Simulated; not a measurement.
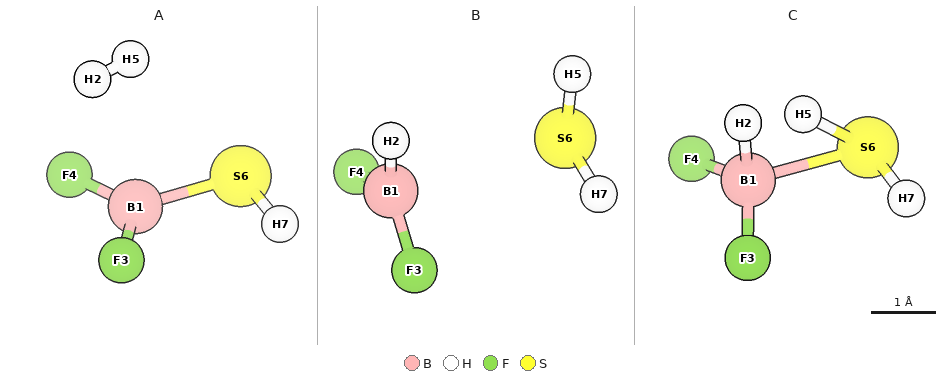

Three geometries of BH3SF2: a saddle point and the two relaxed ends that it joins, in shuffled order. The picture is a ball-and-stick view, seen face on. Sticks join atoms that are closer than about 1.2 times the sum of their covalent radii (a little more with hydrogen).

Stationary points at PBE0-D4/def2-TZVP, single-point energies with CCSD(T)/CBS (def2-TZVPP where no basis is named). The energies are electronic, without zero-point or thermal terms, and both ends are the relaxed geometries reached downhill from the saddle, with any fragments still in contact. CCSD(T)/CBS stands for a frozen-core estimate: MP2 correlation extrapolated from def2-TZVPP and def2-QZVPP, CCSD(T) minus MP2 from the smaller set.

Q: Identify the saddle point and describe the reaction.

A: Frame C is the saddle point. Counted by bonded pieces, B holds BHF₂ + H₂S and A holds BHSF₂ + H₂. From B over the saddle to A, bonds form: B1–S6 (2.97 → 2.06 → 1.80 Å), H2–H5 (3.14 → 1.07 → 0.75 Å). Bonds break: B1–H2 (1.19 → 1.34 → 3.12 Å), H5–S6 (1.34 → 1.64 → 3.55 Å). The saddle has one imaginary mode, 1090i cm⁻¹. The end B keeps a soft imaginary mode of 33i cm⁻¹, so it isn't quite a minimum. With CCSD(T)/CBS the barrier is 146.1 kJ/mol from B and 175.3 kJ/mol from A, and A lies 29.2 kJ/mol below B.

Cost: 3 of the runs behind this (PBE0-D4/def2-TZVP vibrational analysis; inputs of 7 atoms) took 68 to 86 s of wall time each, on 2 threads of AMD EPYC 7R43. Launch command: `dft run in.yaml --threads 2 --pin off --events-out ev --progress --plain --max-ram 4352MiB`. The hosts were shared, and the program was a development build.
